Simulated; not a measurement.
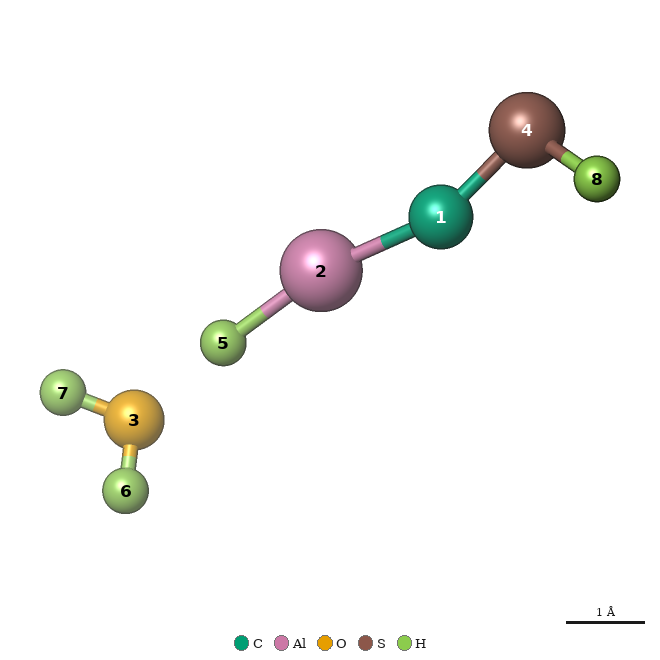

Orthographic view. Depth is shown by fading: the farther an atom, the more it takes the colour of the background. Charge +1, singlet. Computed geometry: PBE-D4/def2-SVP optimisation. No frequency run is at hand to confirm it as a minimum.

List the bonded neighbours of every atom.

C1: Al2, S4
Al2: C1, H5
O3: H6, H7
S4: C1, H8
H5: Al2
H6: O3
H7: O3
H8: S4

The calculation behind this (8 atoms in its input) took 39 s (wall time) on 2 threads of Arm Neoverse V1. The host was shared, so the time is rough. The program was a development build.
